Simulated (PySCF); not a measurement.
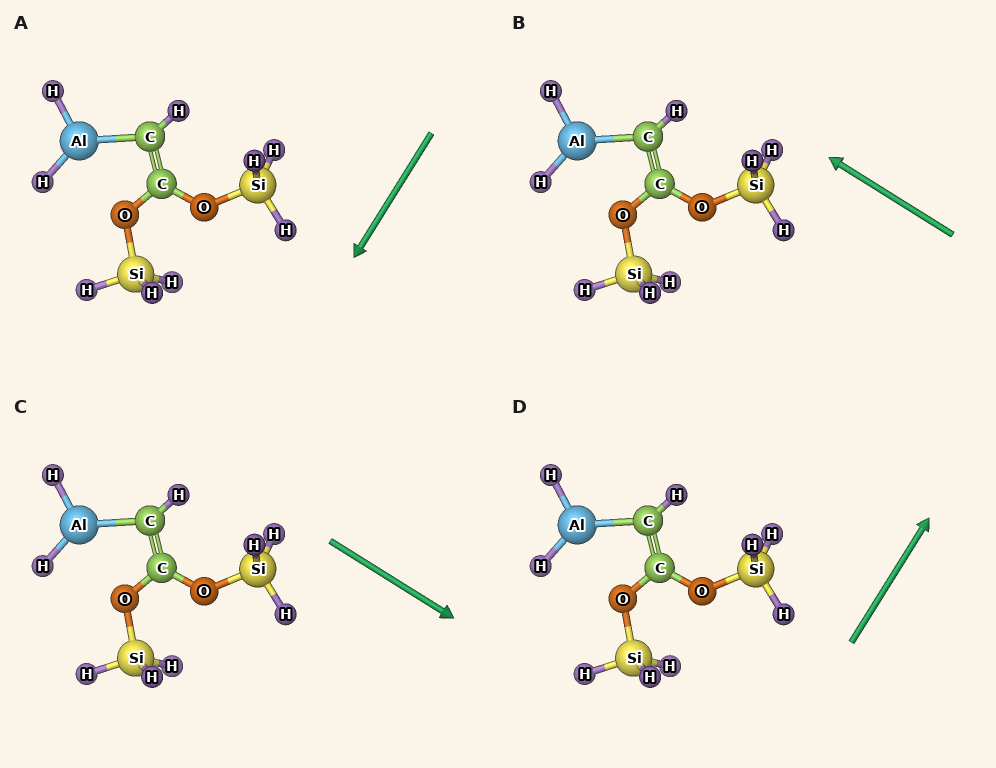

The same molecule four times, each with an arrow. Computed geometry: GFN2-xTB optimisation. No frequency run is at hand to confirm it as a minimum. Method: B3LYP/def2-SVPD, gas phase (PySCF 2.14.0).

### Which arrow points along the dipole moment, from the negative to the positive end?

C. The dipole moment is 4.03 D.

The geometry is semi-empirical. Around Al, Si such bond lengths and angles can be off by a tenth of an ångström or more and by several degrees, and values that hang on the shape move with them.

The TDDFT B3LYP/def2-SVPD run behind this (16 atoms in its input) took 2.1 min of wall time on one thread of Intel Xeon at 2.5 GHz, with a peak memory of 1 GiB. The host was shared, so the time is rough.
